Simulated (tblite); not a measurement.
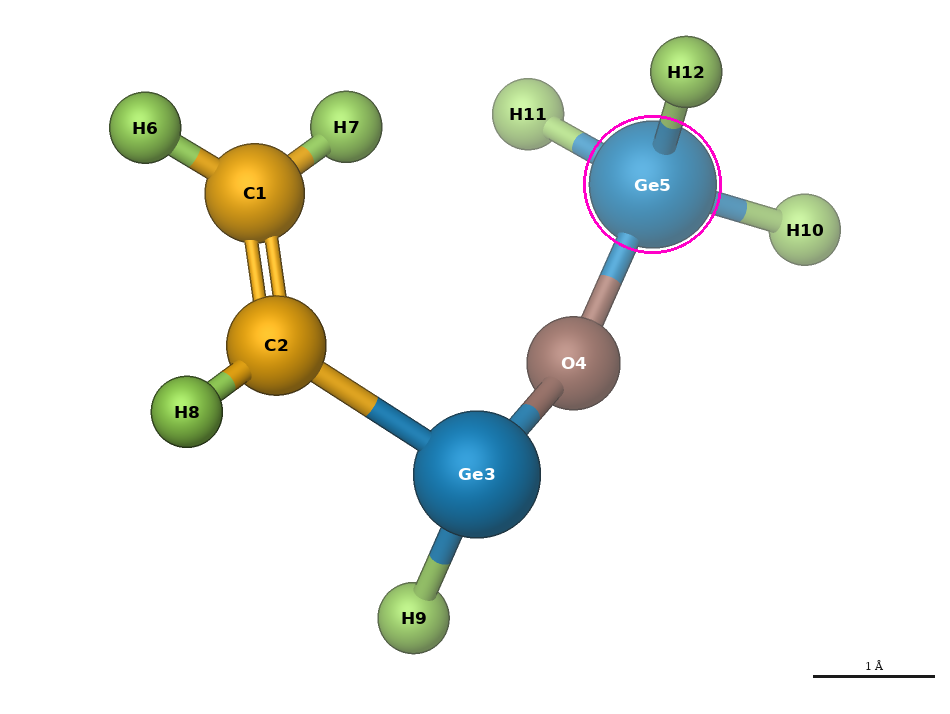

Orthographic view. Depth is shown by fading: the farther an atom, the more it takes the colour of the background. The species is neutral and a spin doublet. The computed structure is the end point of a GFN2-xTB optimisation. A GFN2-xTB frequency run at this geometry shows a minimum.

Question: Name the neighbours of the circled atom.

Answer: The circled atom is Ge5; it is bonded to O4, H10, H11, H12.

Question: What is the shortest path along bonds from the circled atom to C2?

Answer: Ge5–O4–Ge3–C2, 3 bonds; through space the two are 4.12 Å apart.

Question: Of Ge3 and O4, which is nearer the viewer?

Answer: Ge3; the bond to O4 points away from the viewer, so it looks shorter than its 1.78 Å.

Question: Which atom is nearest the viewer?

Answer: H8, 1.7 Å in front of the mean position.

Timing: the GFN2-xTB harmonic vibrations run behind this (12 atoms in its input) took 0.32 s (wall time) on one thread of Arm Neoverse V1, with a peak memory of 0.24 GiB. The host was shared, so the time is rough.
